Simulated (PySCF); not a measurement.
```xyz
17
charge 1, multiplicity 1
B     2.2006    0.4033    0.5245
C     0.7034    0.5146    0.2863
C     0.0301    1.7005   -0.0840
Cl    0.8062    3.2141   -0.2631
C    -1.3087    1.4536   -0.2835
C    -1.6233    0.0443   -0.0562
C    -0.2906   -0.5860    0.3700
C     0.1106   -1.8343   -0.4292
H     2.9145    0.1687   -0.3674
H     2.6465    0.5401    1.5927
H    -2.0350    2.1950   -0.5737
H    -2.4198   -0.0721    0.6860
H    -2.0179   -0.4173   -0.9680
H    -0.3447   -0.8892    1.4245
H     1.0546   -2.2295   -0.0662
H    -0.6508   -2.6014   -0.3195
H     0.2173   -1.5924   -1.4830
```

Describe the molecule in this file.

It has 17 atoms: 6 carbon, 9 hydrogen, 1 boron and 1 chlorine (C₆H₉BCl⁺). Its SMILES string is `B[C+]1C(Cl)=CC[C@H]1C`. Independent rings (smallest set): 1 of 5 members. Among its groups: alkene, C–Cl bond, B–H bond. This geometry has C1 symmetry. Coordination: 1 B trigonal planar; 3 C trigonal planar; 3 C tetrahedral.

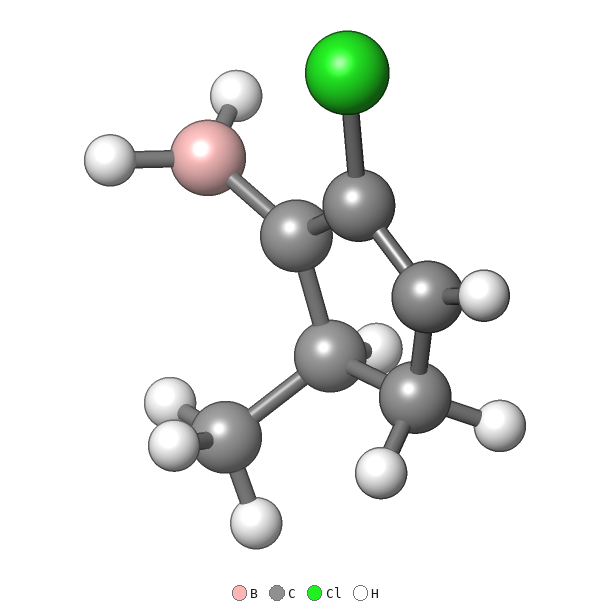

The picture comes from a calculation with PySCF.

The TDDFT PBE0/def2-SVPD run behind this (17 atoms in its input) needed 1.7 min on one thread of Intel Xeon at 2.7 GHz, with a peak memory of 0.97 GiB. The host was shared with other jobs.
